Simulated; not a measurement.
# 85GeO₂–15Li₂O (mol %) glass: distribution of bond angles

An 85GeO₂–15Li₂O (mol %) glass at 3.63 g/cm³. 78 atoms were held at 4000 K as a melt, then quenched to 300 K at 300 K/ps, with the pair potential of Pedone and co-workers (2006). After that the atoms were relaxed with PBE in the fixed cell. At this density PBE finds a pressure of −1.6 GPa: the cell would rather shrink.

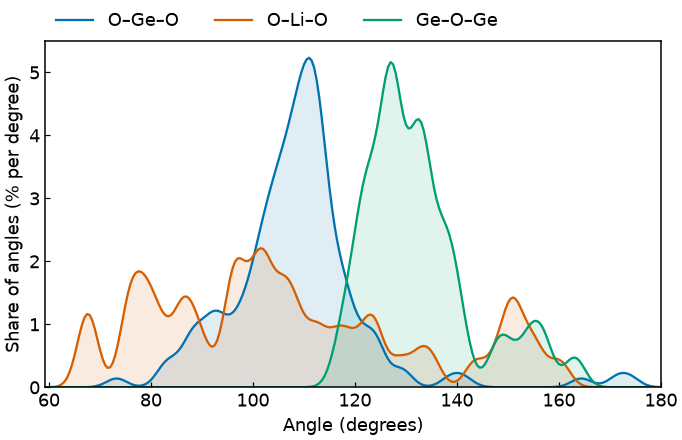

The O–Ge–O angles average 108.8° with a standard deviation of 13.7°; 19 of the 22 Ge atoms have four neighbours and 3 five, counted to 2.6 Å. The O–Li–O angles average 106.9° with a standard deviation of 25.5°; 3 of the 8 Li atoms have three neighbours, 3 five and 2 four, counted to 2.8 Å. The Ge–O–Ge angles average 132.6° with a standard deviation of 10.7°. The curves are smoothed by 2°.

Unless a measurement is named, the values are calculated.

The run (relaxation of atoms, PBE, Li4Ge11O24, 78 atoms, k-mesh 1×1×1, cutoff 420 eV) took 75 s on 4 threads of Intel Xeon Platinum 8488C (Sapphire Rapids), shared host.
